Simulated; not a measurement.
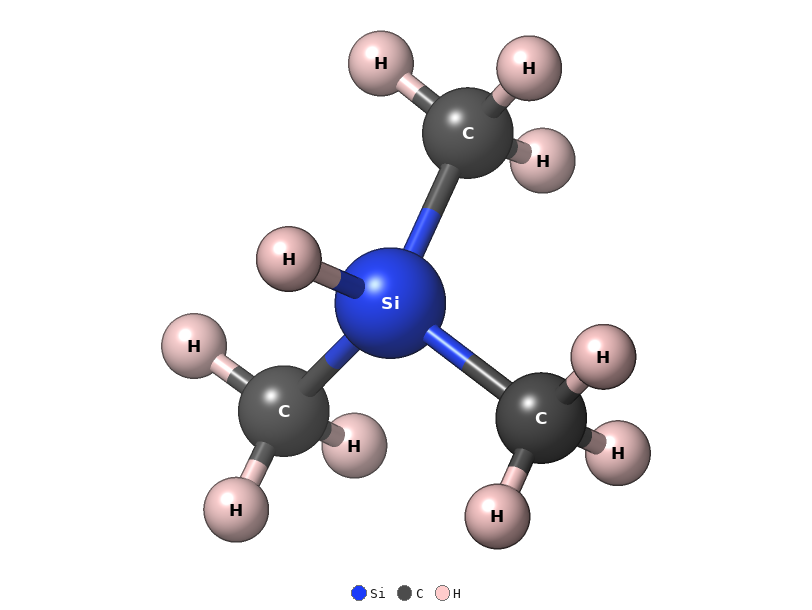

The picture comes from a calculation with the program.

The picture shows a molecular structure as a ball-and-stick model.

Give the formula.

C₃H₁₀Si, 14 atoms: 3 carbon, 10 hydrogen and 1 silicon.

How many atoms are distinct by symmetry?

5: 1 Si, 3 C, 1 H, 6 H, 3 H.

How many bonds of each kind are drawn?

9 C–H, 3 C–Si, 1 Si–H. Sticks follow a distance rule.

Which point group does it belong to?

C3v.

Time and hardware: the PBE0-D4/def2-TZVP relaxation behind this (14 atoms in its input) took 5.5 s on one NVIDIA H100 GPU, with 4 threads of AMD EPYC 7R13. The host and GPU were shared with other jobs. The program was a development build.
